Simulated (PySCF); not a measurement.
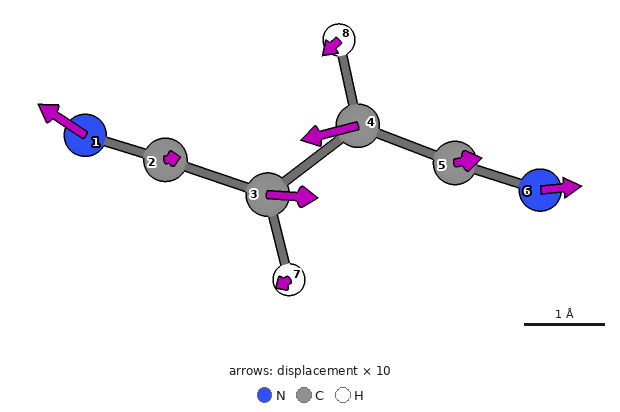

This is a relaxation of C4H2N2. The starting structure is drawn; purple arrows show the displacements, magnified 10 times. The two geometries are superimposed by the best rigid fit.

The picture is a ball-and-stick view, seen at a tilt.

The start comes from MMFF94s. Its atoms were then displaced at random by about 0.03 Å.

Theory: PBE0-D3(BJ)/def2-SVP geometry optimisation, gas phase in PySCF 2.14.0, density-fitted response routines. 

What happened in the run?

Answer. The atom that moves furthest after the best rigid fit is C4 (0.078 Å). Largest moves by element: C 0.078 Å, N 0.076 Å, H 0.031 Å. Among the contacts that change: C3–C4 1.473 → 1.347 Å, C4–C5 1.325 → 1.424 Å, N1–C2 1.067 → 1.159 Å, C2–C3 1.376 → 1.424 Å. Bond angles that change, for instance: C4–C3–H7 113.1° → 120.9°, C3–C4–H8 115.1° → 120.9°, C2–C3–H7 121.9° → 116.8°. The energy falls by 31.0 kcal/mol in 8 geometry steps.

Timing: the PBE0-D3(BJ)/def2-SVP geometry optimisation behind this (8 atoms in its input) needed 23 s on one thread of Intel Xeon Platinum 8488C, with a peak memory of 0.37 GiB. The host was shared, so the time is rough.
